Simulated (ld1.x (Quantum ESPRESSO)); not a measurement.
**Co: pseudopotential generation**

System: cobalt (Co, Z = 27), core [Ne], reference valence 3s2 3p6 3d7 4s1 4p0 (an ion of charge +1), valence charge 17.
Method: ultrasoft potential, PBE, scalar-relativistic, made with ld1.x (Quantum ESPRESSO) 7.5.

**The input**
```
 &input
   title='Co', zed=27., rel=1, dft='PBE', iswitch=3,
   config='[Ar] 3d7 4s1 4p0',
   nld=3, rlderiv=1.70, eminld=-10.0, emaxld=5.0, deld=0.04
 /
 &inputp
   pseudotype=3, tm=.true., lloc=-1, rcloc=1.45,
   nlcc=.false.,
   which_augfun='PSQ', rmatch_augfun_nc=.true.,
   file_pseudopw='Co.UPF', file_wfcaegen='ae.wfc', file_wfcncgen='nc.wfc', file_beta='beta', file_chi='chi', file_wfcusgen='us.wfc'
 /
6
3S  1  0   2.00   0.00  1.15  1.40  0.0
4S  2  0   1.00   0.00  1.15  1.40  0.0
3P  2  1   6.00   0.00  1.25  1.55  0.0
4P  3  1   0.00   0.00  1.25  1.55  0.0
3D  3  2   7.00   0.00  0.75  1.05  0.0
3D  3  2   0.00  -0.85  0.75  1.05  0.0
 &test
   configts(1)='3s2 3p6 3d7 4s1 4p0'
 /
```

**Input of the test run**
```
 &input
   title='Co', zed=27., rel=1, dft='PBE', iswitch=2,
   config='[Ar] 3d7 4s1 4p0'
 /
 &test
   file_pseudo='Co.UPF', nconf=8,
   configts(1)='3s2 3p6 3d7 4s1 4p0',
   configts(2)='3s2 3p6 3d7 4s2 4p0',
   configts(3)='3s2 3p6 3d7 4s0 4p0',
   configts(4)='3s2 3p6 3d6 4s0 4p0',
   configts(5)='3s2 3p6 3d7 4s1.5 4p0',
   configts(6)='3s2 3p6 3d6 4s2 4p0',
   configts(7)='3s2 3p6 3d7 4s1 4p1',
   configts(8)='3s2 3p6 3d6 4s2 4p1'
 /
```

Hardware: 1 CPU thread, shared host.

Run as:
```bash
ld1.x < Co.in > Co.out
```

**The program's output**
```
     Program LD1 v.7.5
     --------------------------- All-electron run ----------------------------

     Co
     scalar relativistic calculation

     atomic number is 27.00
     dft =PBE   lsd =0 sic =0 latt =0  beta=0.20 tr2=1.0E-14
     Exchange-correlation= PBE
                           (   1   4   3   4   0   0   0)
     mesh =1193 r(mesh) =  99.89935 a.u. xmin = -7.00 dx = 0.01250
     1 Ry =  13.60569312 eV, c = 137.03599908

     n l     nl                  e(Ry)          e(Ha)          e(eV)
     1 0     1S 1( 2.00)      -558.7352      -279.3676     -7601.9795
     2 0     2S 1( 2.00)       -66.7138       -33.3569      -907.6877
     2 1     2P 1( 6.00)       -57.2291       -28.6146      -778.6420
     3 0     3S 1( 2.00)        -8.1749        -4.0874      -111.2249
     3 1     3P 1( 6.00)        -5.4735        -2.7368       -74.4708
     3 2     3D 1( 7.00)        -1.2465        -0.6232       -16.9589
     4 0     4S 1( 1.00)        -0.9380        -0.4690       -12.7626
     4 1     4P 1( 0.00)        -0.5489        -0.2744        -7.4677

     final scf error:  6.9E-16 reached in  28 iterations

     Etot =   -2785.631149 Ry,   -1392.815574 Ha,  -37900.442564 eV

     Ekin =    2821.629483 Ry,    1410.814741 Ha,   38390.224848 eV
     Encl =   -6656.762428 Ry,   -3328.381214 Ha,  -90569.866788 eV
     Eh   =    1167.744310 Ry,     583.872155 Ha,   15887.970727 eV
     Exc  =    -118.242513 Ry,     -59.121257 Ha,   -1608.771350 eV

     normalization and overlap integrals

     s(1S/1S) =  1.000000  <r> =   0.0562  <r2> =    0.0042  r(max) =   0.0366
     s(2S/2S) =  1.000000  <r> =   0.2555  <r2> =    0.0770  r(max) =   0.2131
     s(2P/2P) =  1.000000  <r> =   0.2250  <r2> =    0.0622  r(max) =   0.1723
     s(3S/3S) =  1.000000  <r> =   0.7740  <r2> =    0.6920  r(max) =   0.6648
     s(3P/3P) =  1.000000  <r> =   0.8165  <r2> =    0.7870  r(max) =   0.6816
     s(3D/3D) =  1.000000  <r> =   1.0473  <r2> =    1.4566  r(max) =   0.6648
     s(4S/4S) =  1.000000  <r> =   2.6229  <r2> =    7.8930  r(max) =   2.2071
     s(4P/4P) =  1.000000  <r> =   3.3624  <r2> =   13.0775  r(max) =   2.7640

     ------------------------ End of All-electron run ------------------------

     --------------------- Generating US pseudopotential ---------------------

      Generating local potential from pseudized AE potential:
      Matching radius rcloc =   1.4500

      Local pseudo, rcloc= 1.461 Estimated cut-off energy=    11.27 Ry
      Wfc-us  3S rcutus= 1.390  Estimated cut-off energy=    28.55 Ry
      Wfc-us  4S rcutus= 1.390  Estimated cut-off energy=    58.94 Ry
      Wfc-us  3P rcutus= 1.536  Estimated cut-off energy=    36.44 Ry
      Wfc-us  4P rcutus= 1.536  Estimated cut-off energy=    69.28 Ry
      Wfc-us  3D rcutus= 1.056  Estimated cut-off energy=   102.34 Ry
      Wfc-us  3D rcutus= 1.056  Estimated cut-off energy=   103.97 Ry

     Q pseudized with Bessel functions
     Expected ecutrho=     706.3874 due to l1=  2   l2=  2

     ------------------- End of pseudopotential generation -------------------

     --------------------------- All-electron run ----------------------------

     Co
     scalar relativistic calculation

     atomic number is 27.00
     dft =PBE   lsd =0 sic =0 latt =0  beta=0.20 tr2=1.0E-14
     Exchange-correlation= PBE
                           (   1   4   3   4   0   0   0)
     mesh =1193 r(mesh) =  99.89935 a.u. xmin = -7.00 dx = 0.01250
     1 Ry =  13.60569312 eV, c = 137.03599908

     n l     nl                  e(Ry)          e(Ha)          e(eV)
     1 0     1S 1( 2.00)      -558.7352      -279.3676     -7601.9795
     2 0     2S 1( 2.00)       -66.7138       -33.3569      -907.6877
     2 1     2P 1( 6.00)       -57.2291       -28.6146      -778.6420
     3 0     3S 1( 2.00)        -8.1749        -4.0874      -111.2249
     3 1     3P 1( 6.00)        -5.4735        -2.7368       -74.4708
     3 2     3D 1( 7.00)        -1.2465        -0.6232       -16.9589
     4 0     4S 1( 1.00)        -0.9380        -0.4690       -12.7626
     4 1     4P 1( 0.00)        -0.5489        -0.2744        -7.4677

     final scf error:  6.9E-16 reached in  28 iterations

     Etot =   -2785.631149 Ry,   -1392.815574 Ha,  -37900.442564 eV

     Ekin =    2821.629483 Ry,    1410.814741 Ha,   38390.224848 eV
     Encl =   -6656.762428 Ry,   -3328.381214 Ha,  -90569.866788 eV
     Eh   =    1167.744310 Ry,     583.872155 Ha,   15887.970727 eV
     Exc  =    -118.242513 Ry,     -59.121257 Ha,   -1608.771350 eV

     normalization and overlap integrals

     s(1S/1S) =  1.000000  <r> =   0.0562  <r2> =    0.0042  r(max) =   0.0366
     s(2S/2S) =  1.000000  <r> =   0.2555  <r2> =    0.0770  r(max) =   0.2131
     s(2P/2P) =  1.000000  <r> =   0.2250  <r2> =    0.0622  r(max) =   0.1723
     s(3S/3S) =  1.000000  <r> =   0.7740  <r2> =    0.6920  r(max) =   0.6648
     s(3P/3P) =  1.000000  <r> =   0.8165  <r2> =    0.7870  r(max) =   0.6816
     s(3D/3D) =  1.000000  <r> =   1.0473  <r2> =    1.4566  r(max) =   0.6648
     s(4S/4S) =  1.000000  <r> =   2.6229  <r2> =    7.8930  r(max) =   2.2071
     s(4P/4P) =  1.000000  <r> =   3.3624  <r2> =   13.0775  r(max) =   2.7640

     ------------------------ End of All-electron run ------------------------

     Computing logarithmic derivative in   1.70819
     Computing logarithmic derivative in   1.70819
     Computing the partial wave expansion
     R is outside the sphere for l=    0 j= 0.00
     R is outside the sphere for l=    0 j= 0.00
     R is outside the sphere for l=    1 j= 0.00
     R is outside the sphere for l=    1 j= 0.00
     R is outside the sphere for l=    2 j= 0.00
     R is outside the sphere for l=    2 j= 0.00

     ---------------------- Testing the pseudopotential ----------------------

     Co
     scalar relativistic calculation

     atomic number is 27.00   valence charge is 17.00
     dft =PBE   lsd =0 sic =0 latt =0  beta=0.20 tr2=1.0E-14
     mesh =1193 r(mesh) =  99.89935 xmin = -7.00 dx = 0.01250

     n l     nl             e AE (Ry)        e PS (Ry)    De AE-PS (Ry)
     1 0     3S   1( 2.00)       -8.17488       -8.17477       -0.00011
     2 1     3P   1( 6.00)       -5.47350       -5.47339       -0.00011
     3 2     3D   1( 7.00)       -1.24646       -1.24637       -0.00009
     2 0     4S   1( 1.00)       -0.93803       -0.93801       -0.00002
     3 1     4P   1( 0.00)       -0.54886       -0.54885       -0.00001

     eps = 6.9E-15  iter =  8

     Etot =   -2785.631149 Ry,   -1392.815574 Ha,  -37900.442564 eV
     Etotps =  -291.506706 Ry,    -145.753353 Ha,   -3966.150787 eV

     Ekin =      90.431219 Ry,      45.215610 Ha,    1230.379419 eV
     Encl =    -581.489381 Ry,    -290.744690 Ha,   -7911.566070 eV
     Ehrt =     241.413723 Ry,     120.706862 Ha,    3284.601037 eV
     Ecxc =     -28.830147 Ry,     -14.415073 Ha,    -392.254128 eV
     Epseu=     -13.032121 Ry,      -6.516061 Ha,    -177.311045 eV

     ---------------------- End of pseudopotential test ----------------------
```

**Output of the test run (extracts)**
```
     ---------------------- Testing the pseudopotential ----------------------

     Co
     scalar relativistic calculation

     atomic number is 27.00   valence charge is 17.00
     dft =PBE   lsd =0 sic =0 latt =0  beta=0.20 tr2=1.0E-14
     mesh =1193 r(mesh) =  99.89935 xmin = -7.00 dx = 0.01250

     n l     nl             e AE (Ry)        e PS (Ry)    De AE-PS (Ry)
     1 0     3S   1( 2.00)       -8.17488       -8.17477       -0.00011
     2 1     3P   1( 6.00)       -5.47350       -5.47339       -0.00011
     3 2     3D   1( 7.00)       -1.24646       -1.24637       -0.00009
     2 0     4S   1( 1.00)       -0.93803       -0.93801       -0.00002
     3 1     4P   1( 0.00)       -0.54886       -0.54885       -0.00001

     eps = 6.9E-15  iter =  8

     Etot =   -2785.631149 Ry,   -1392.815574 Ha,  -37900.442564 eV
     Etotps =  -291.506706 Ry,    -145.753353 Ha,   -3966.150787 eV

     Ekin =      90.431219 Ry,      45.215610 Ha,    1230.379419 eV
     Encl =    -581.489381 Ry,    -290.744690 Ha,   -7911.566070 eV
     Ehrt =     241.413723 Ry,     120.706862 Ha,    3284.601037 eV
     Ecxc =     -28.830147 Ry,     -14.415073 Ha,    -392.254128 eV
     Epseu=     -13.032121 Ry,      -6.516061 Ha,    -177.311045 eV

     ---------------------- End of pseudopotential test ----------------------

     ---------------------- Testing the pseudopotential ----------------------

     Co
     scalar relativistic calculation

     atomic number is 27.00   valence charge is 17.00
     dft =PBE   lsd =0 sic =0 latt =0  beta=0.20 tr2=1.0E-14
     mesh =1193 r(mesh) =  99.89935 xmin = -7.00 dx = 0.01250

     n l     nl             e AE (Ry)        e PS (Ry)    De AE-PS (Ry)
     1 0     3S   1( 2.00)       -7.52658       -7.51851       -0.00807  !
     2 1     3P   1( 6.00)       -4.82419       -4.81603       -0.00816  !
     3 2     3D   1( 7.00)       -0.60298       -0.59630       -0.00668  !
     2 0     4S   1( 2.00)       -0.40202       -0.40050       -0.00152
     3 1     4P   1( 0.00)       -0.09383       -0.09373       -0.00010

     eps = 4.3E-15  iter = 14

     Etot =   -2786.294851 Ry,   -1393.147426 Ha,  -37909.472698 eV
     Etotps =  -292.169560 Ry,    -146.084780 Ha,   -3975.169369 eV
     dEtot_ae =      -0.663703 Ry
     dEtot_ps =      -0.662854 Ry,   Delta E=      -0.000849 Ry

     Ekin =      90.928173 Ry,      45.464087 Ha,    1237.140819 eV
     Encl =    -592.624570 Ry,    -296.312285 Ha,   -8063.068032 eV
     Ehrt =     252.139323 Ry,     126.069662 Ha,    3430.530259 eV
     Ecxc =     -29.206226 Ry,     -14.603113 Ha,    -397.370943 eV
     Epseu=     -13.406261 Ry,      -6.703130 Ha,    -182.401472 eV

     ---------------------- End of pseudopotential test ----------------------

     ---------------------- Testing the pseudopotential ----------------------

     Co
     scalar relativistic calculation

     atomic number is 27.00   valence charge is 17.00
     dft =PBE   lsd =0 sic =0 latt =0  beta=0.20 tr2=1.0E-14
     mesh =1193 r(mesh) =  99.89935 xmin = -7.00 dx = 0.01250

     n l     nl             e AE (Ry)        e PS (Ry)    De AE-PS (Ry)
     1 0     3S   1( 2.00)       -8.92863       -8.92866        0.00003
     2 1     3P   1( 6.00)       -6.22769       -6.22742       -0.00027
     3 2     3D   1( 7.00)       -1.98916       -1.98949        0.00033
     2 0     4S   1( 0.00)       -1.53869       -1.53648       -0.00221
     3 1     4P   1( 0.00)       -1.07841       -1.07860        0.00019

     eps = 4.0E-15  iter =  7

     Etot =   -2784.397424 Ry,   -1392.198712 Ha,  -37883.656885 eV
     Etotps =  -290.272927 Ry,    -145.136464 Ha,   -3949.364370 eV
     dEtot_ae =       1.233725 Ry
     dEtot_ps =       1.233779 Ry,   Delta E=      -0.000054 Ry

     Ekin =      88.124706 Ry,      44.062353 Ha,    1198.997706 eV
     Encl =    -568.716486 Ry,    -284.358243 Ha,   -7737.781982 eV
     Ehrt =     229.772759 Ry,     114.886379 Ha,    3126.217643 eV
     Ecxc =     -28.447726 Ry,     -14.223863 Ha,    -387.051033 eV
     Epseu=     -11.006180 Ry,      -5.503090 Ha,    -149.746704 eV

     ---------------------- End of pseudopotential test ----------------------

     ---------------------- Testing the pseudopotential ----------------------

     Co
     scalar relativistic calculation

     atomic number is 27.00   valence charge is 17.00
     dft =PBE   lsd =0 sic =0 latt =0  beta=0.20 tr2=1.0E-14
     mesh =1193 r(mesh) =  99.89935 xmin = -7.00 dx = 0.01250

     n l     nl             e AE (Ry)        e PS (Ry)    De AE-PS (Ry)
     1 0     3S   1( 2.00)      -10.34477      -10.34329       -0.00147
     2 1     3P   1( 6.00)       -7.62638       -7.62815        0.00176
     3 2     3D   1( 6.00)       -3.31966       -3.31860       -0.00106
     2 0     4S   1( 0.00)       -2.38146       -2.38146        0.00000
     3 1     4P   1( 0.00)       -1.82341       -1.81682       -0.00659  !

     eps = 6.1E-15  iter =  9

     Etot =   -2781.761040 Ry,   -1390.880520 Ha,  -37847.787048 eV
     Etotps =  -287.636635 Ry,    -143.818318 Ha,   -3913.495790 eV
     dEtot_ae =       3.870109 Ry
     dEtot_ps =       3.870071 Ry,   Delta E=       0.000038 Ry

     Ekin =      85.343437 Ry,      42.671719 Ha,    1161.156614 eV
     Encl =    -544.074474 Ry,    -272.037237 Ha,   -7402.510335 eV
     Ehrt =     209.522638 Ry,     104.761319 Ha,    2850.700717 eV
     Ecxc =     -27.171993 Ry,     -13.585996 Ha,    -369.693792 eV
     Epseu=     -11.256243 Ry,      -5.628122 Ha,    -153.148995 eV

     ---------------------- End of pseudopotential test ----------------------

     ---------------------- Testing the pseudopotential ----------------------

     Co
     scalar relativistic calculation

     atomic number is 27.00   valence charge is 17.00
     dft =PBE   lsd =0 sic =0 latt =0  beta=0.20 tr2=1.0E-14
     mesh =1193 r(mesh) =  99.89935 xmin = -7.00 dx = 0.01250

     n l     nl             e AE (Ry)        e PS (Ry)    De AE-PS (Ry)
     1 0     3S   1( 2.00)       -7.83604       -7.83120       -0.00485
     2 1     3P   1( 6.00)       -5.13418       -5.12929       -0.00489
     3 2     3D   1( 7.00)       -0.91071       -0.90664       -0.00407
     2 0     4S   1( 1.50)       -0.66067       -0.65967       -0.00100
     3 1     4P   1( 0.00)       -0.30907       -0.30884       -0.00022

     eps = 2.9E-15  iter = 17

     Etot =   -2786.030079 Ry,   -1393.015039 Ha,  -37905.870282 eV
     Etotps =  -291.905412 Ry,    -145.952706 Ha,   -3971.575463 eV
     dEtot_ae =      -0.398930 Ry
     dEtot_ps =      -0.398706 Ry,   Delta E=      -0.000224 Ry

     Ekin =      90.786790 Ry,      45.393395 Ha,    1235.217206 eV
     Encl =    -587.320224 Ry,    -293.660112 Ha,   -7990.898727 eV
     Ehrt =     246.951523 Ry,     123.475761 Ha,    3359.946636 eV
     Ecxc =     -29.023389 Ry,     -14.511695 Ha,    -394.883325 eV
     Epseu=     -13.300113 Ry,      -6.650056 Ha,    -180.957253 eV

     ---------------------- End of pseudopotential test ----------------------
```

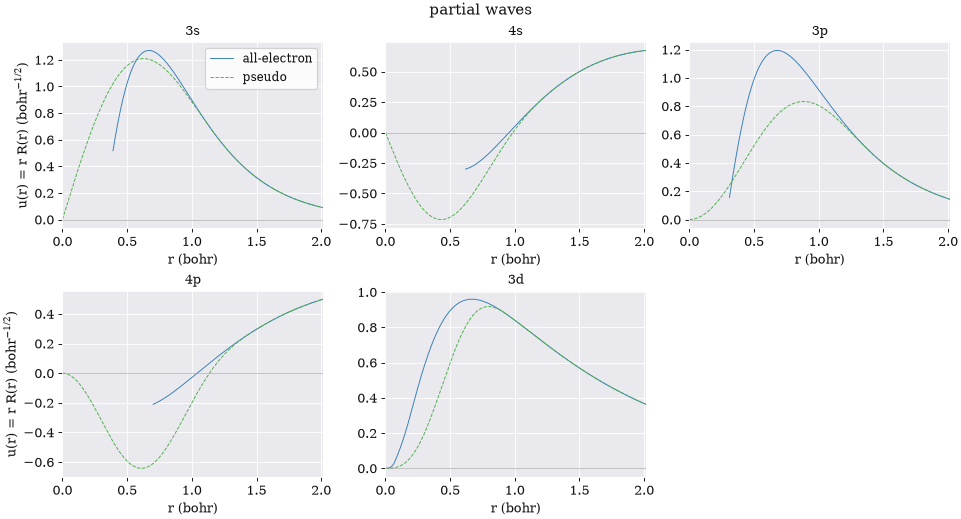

**Figure 1.** Pseudo-waves (dashed) against the all-electron radial functions (solid). The innermost oscillations of some all-electron curves aren't drawn. Reference configuration 3s2 3p6 3d7 4s1 4p0.

- Matching radii: 3s at 1.40 bohr; 4s at 1.40 bohr; 3p at 1.55 bohr; 4p at 1.55 bohr; 3d at 1.05 bohr. The curves merge smoothly, so the plot gives these only roughly.
- Nodes of the pseudo-waves: 3s has no node; 4s has a node at about 1.0 bohr; 3p has no node; 4p has a node at about 1.1 bohr; 3d has no node. A node in 4s and 4p is allowed, since a lower shell of the same l is also in the valence. The potential isn't sound: its overlap operator has a negative eigenvalue, -1.2e+02. The s channel couldn't be tested for ghost states or cutoffs, since the overlap operator isn't positive definite there.

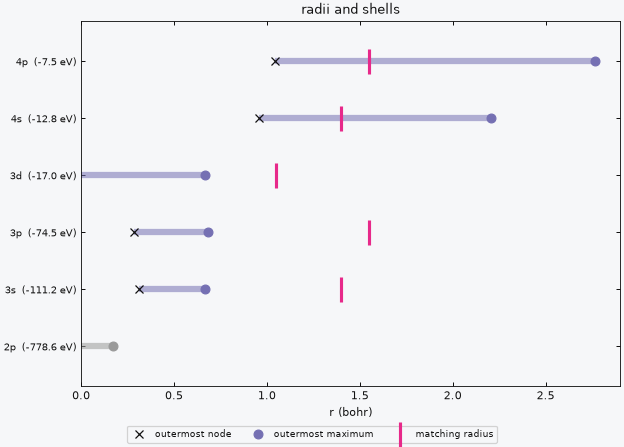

**Figure 2.** Outer shells of the all-electron reference atom: each bar runs from the outermost node (or the nucleus) to the outermost maximum of u(r); the tick is the radius chosen for the pseudo-wave. Shells without a tick have no pseudo-wave of their own. Levels, nodes and maxima are from ld1.x, scalar-relativistic.

- Radii against the shells: 3s: 1.40 bohr, outside the maximum; 3p: 1.55 bohr, outside the maximum; 3d: 1.05 bohr, outside the maximum; 4s: 1.40 bohr, between node and maximum; 4p: 1.55 bohr, between node and maximum.

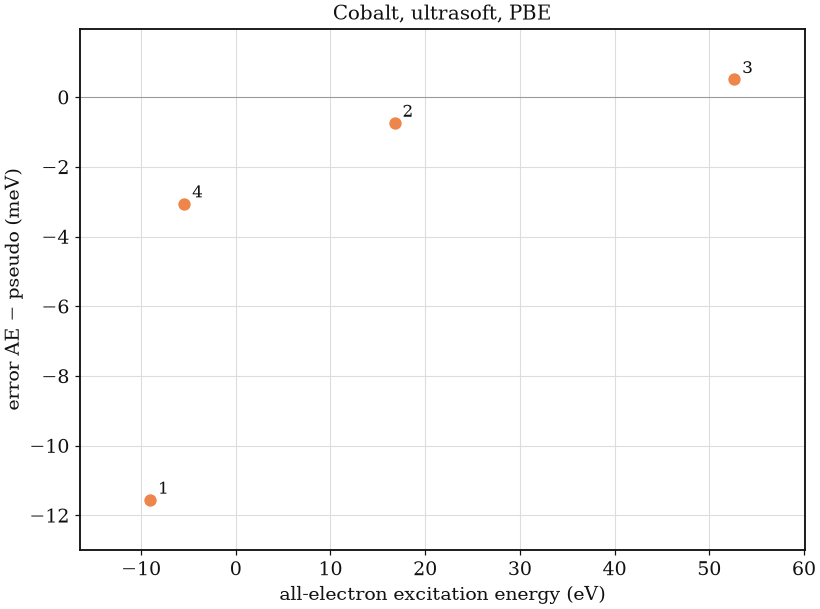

**Figure 3.** Errors, all-electron minus pseudo, of the energies of valence configurations relative to the unpolarised reference 3s2 3p6 3d7 4s1 4p0. Points: 1 = 3s2 3p6 3d7 4s2 4p0; 2 = 3s2 3p6 3d7 4s0 4p0; 3 = 3s2 3p6 3d6 4s0 4p0; 4 = 3s2 3p6 3d7 4s1.5 4p0. Not all tests gave a result: test run stopped at test 5 of 7 (negative rho).

- Worst configuration: 3s2 3p6 3d7 4s2 4p0 (neutral): the error is -12 meV on an all-electron energy of -9.03 eV relative to the reference, or 0.13 %.
- Errors in meV: 3s2 3p6 3d7 4s2 4p0: -12; 3s2 3p6 3d7 4s0 4p0: -0.7; 3s2 3p6 3d6 4s0 4p0: +0.5; 3s2 3p6 3d7 4s1.5 4p0: -3.0.

**Key numbers**

- outcome: generated, but the overlap operator is not positive, so unusable
- configuration tests: test run stopped at test 5 of 7 (negative rho)
- lowest eigenvalue of the overlap operator S in a Bessel basis (separate test): -1.2e+02 (s channel); it is negative, so in a basis up to 400 Ry S is not positive definite
- density cutoff estimated by the generator: 706 Ry
- largest excitation error among the tests solved: -12 meV (all-electron minus pseudo) for 3s2 3p6 3d7 4s2 4p0
- range over which the phases arctan(r u′/u) at the test radius agree within 0.05 rad (a looser test near the poles than one of phase shifts): p: up to about 1.9 Ry; d: over the whole range computed; s: not judged
- wall time: 1.2 s

**Notes**

The s channel couldn't be tested for ghost states or cutoffs, since the overlap operator isn't positive definite there.
